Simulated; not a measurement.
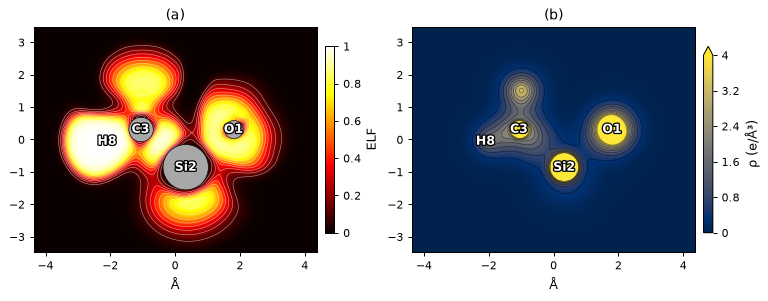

Figure 1: CH4FOSi (SMILES [OH2+][SiH]=CF) (charge +1). (a) electron localisation function; (b) electron density on the plane of atoms O1, Si2 and C3. Grey discs cover the atomic cores in the ELF map.

The calculation used RKS B3LYP/def2-SVP.

```xyz
8

O    -0.3620    1.1856   -0.5112
Si    0.0486    0.0627    0.9435
C     0.8284    1.2143    2.0923
F     0.5723    2.4888    2.1313
H    -1.2743    1.4211   -0.7645
H     0.2767    1.5612   -1.1487
H     1.0378   -0.8579    0.3314
H     1.2709    0.8440    3.0349
```

Interpret the plot.

- The section cuts through O, Si, C and H sites.
- C–Si (1.80 Å): the density is about 1 e/Å³ at the midpoint; the ELF peaks at about 0.95 between the atoms, as expected for a shared electron pair.
- Si–O (1.88 Å): the density is about 0.61 e/Å³ at the midpoint; the ELF peaks at about 0.90 between the atoms; a shared but strongly polarised pair.
- C–H (1.11 Å): ρ is about 2.1 e/Å³ halfway; the ELF climbs to about 1 towards the hydrogen, as it does in any bond to H; an ordinary covalent bond to hydrogen.
- The ELF also peaks beside O1 and F4, away from the bonds: lone-pair regions.

Run time: the B3LYP/def2-SVP relaxation behind this (8 atoms in its input) needed 96 s on one thread of Arm Neoverse V1. Launch command: `dft run input.yaml --threads 1 --pin off --max-ram 2048MiB --backend cpu --events-out ev --progress --plain --runs-dir out`. The host was shared with other jobs. The program was a development build.
